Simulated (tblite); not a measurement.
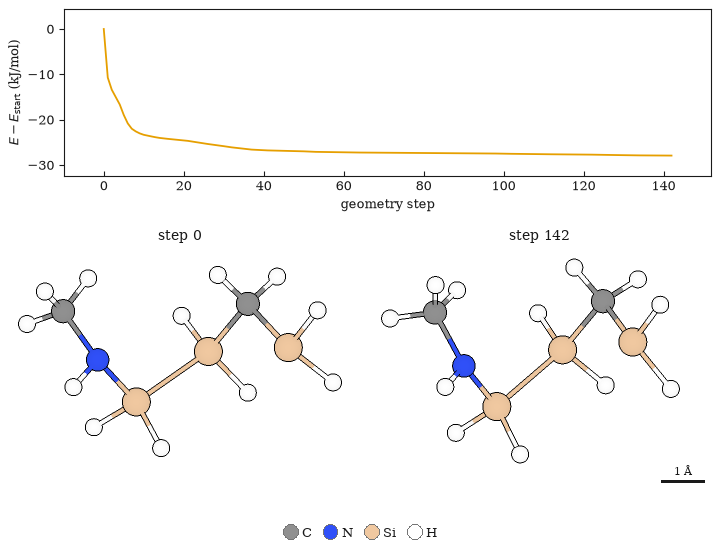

First and last geometry of a relaxation of C₂H₁₂NSi₃ (multiplicity 2), with the history of the run. The picture is a ball-and-stick view, seen at a tilt.

Level of theory: tblite, GFN2-xTB geometry optimisation, gas phase. 

What do the curves and the structures tell?

It converged. The largest moves after the best rigid fit, 0.73 Å, are those of H atoms. Largest moves by element: H 0.73 Å, Si 0.43 Å, C 0.29 Å, N 0.20 Å. Some distances before and after: C–Si 1.838 → 1.908 Å, H–Si 1.502 → 1.473 Å, H–Si 1.488 → 1.465 Å, Si–Si 2.321 → 2.304 Å. Bond angles that change, for instance: Si–N–H 106.9° → 117.5°, N–Si–H 106.3° → 113.3°, Si–Si–H 108.4° → 114.7°. The energy falls by 27.9 kJ/mol in 142 geometry steps.

Cost: the GFN2-xTB geometry optimisation behind this (18 atoms in its input) took 0.94 s of wall time on one thread of Arm Neoverse V2, with a peak memory of 0.18 GiB. The host was shared, so the time is rough.
